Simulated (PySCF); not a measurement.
# AlBr: what the fields show

```xyz
2

Al    0.0000    0.0000   -1.7334
Br    0.0000    0.0000    0.5926
```

Theory: PBE0/def2-TZVPPD, non-relativistic Hamiltonian with scalar-relativistic core potentials where named, at a bond length of 2.326 Å in PySCF.

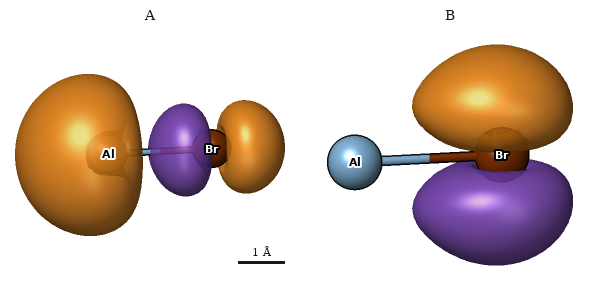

Figure 1. Two frontier orbitals, each drawn at the value that holds 80 % of its norm (orange and purple are the two phases), in no order; of a degenerate pair one member is drawn.

**Label each orbital by symmetry, say whether it is occupied, and order them by energy.**

Orbital B: π, occupied, −8.54 eV; mainly on Br (95 %).
Orbital A: σ, occupied, −6.96 eV; mainly on Al (75 %).

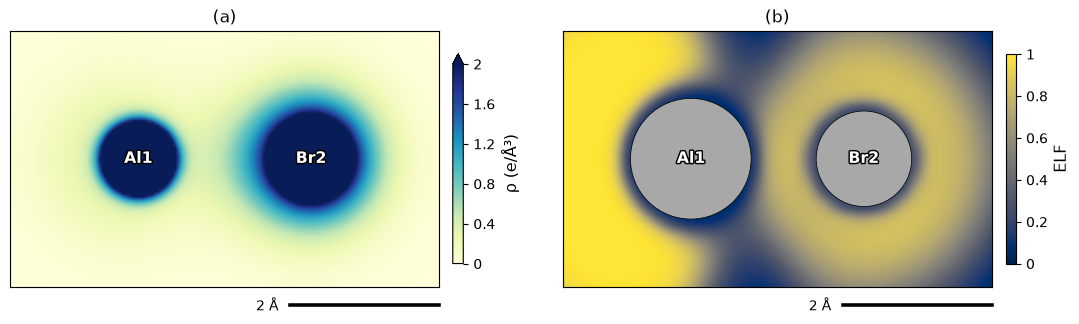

Figure 2. (a) total electron density; (b) electron localisation function on a plane that holds the molecular axis. Grey discs cover the atomic cores in the ELF map.

**Interpret the plot.**

- The section cuts through Al and Br sites.
- Al–Br (2.33 Å): the density is about 0.58 e/Å³ at the midpoint; the ELF peaks at about 0.80 in the valence shell of Br, 1.0 Å from its nucleus, and is about 0.80 at the midpoint.
- The ELF also peaks beside Br2, away from the bonds: lone-pair regions.

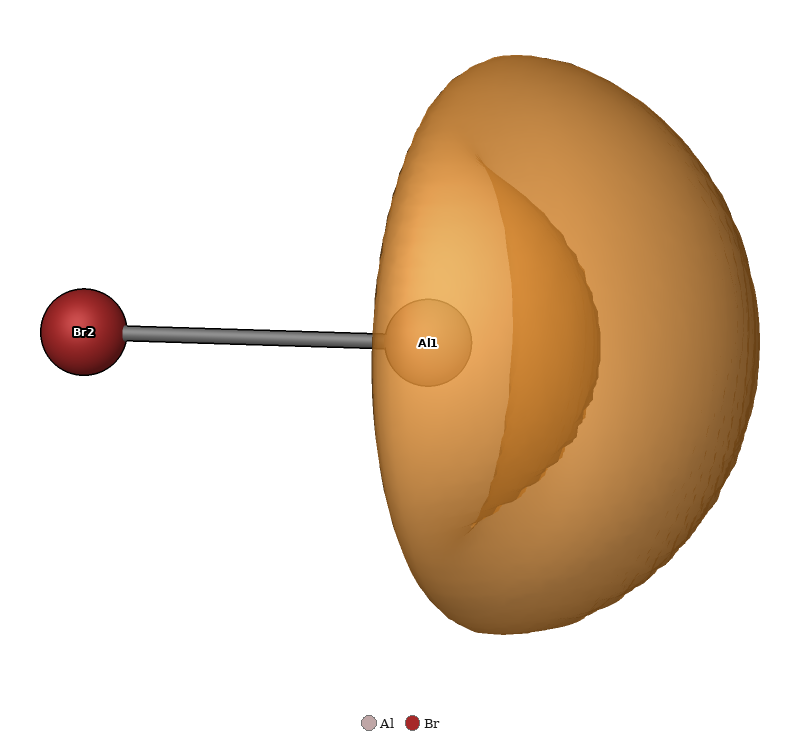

Figure 3. Isosurface of the electron localisation function at 0.9 (orange), seen from one side. Only the valence region is drawn (cores and ρ < 0.01 e/Å³ removed).

**What do the ELF domains correspond to?**

The ELF exceeds this value in one lobe on Al, pointing away from the bonds (lone pairs).
